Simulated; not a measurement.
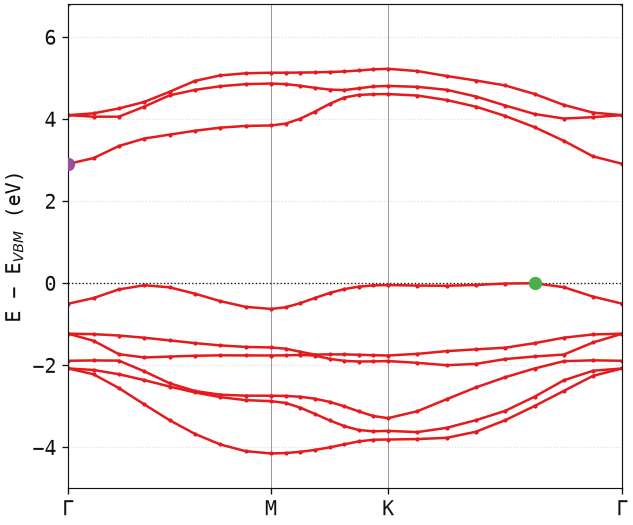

Band structure of GeBrCl (slab), 3 atoms in the cell, 1T type. Computed with an electronic-structure code: DFT r2SCAN, scalar-relativistic, plane waves, PAW, no spin polarisation, 9×9×1 k mesh, 500 eV cutoff. Energies are counted from the top of the valence band.

The material is gapped. The gap along this path is 2.91 eV and indirect, from the valence-band top between K and Γ to the conduction-band bottom at Γ; the smallest direct gap is 3.41 eV, at Γ. The top valence band spans 0.6 eV and the lowest conduction band 1.7 eV. The direct gaps are 3.41 eV at Γ, 4.47 eV at M and 4.66 eV at K.

The r2SCAN single point behind this (3 atoms in its input) needed 53 s on one thread (processor not recorded). The program was a development build.
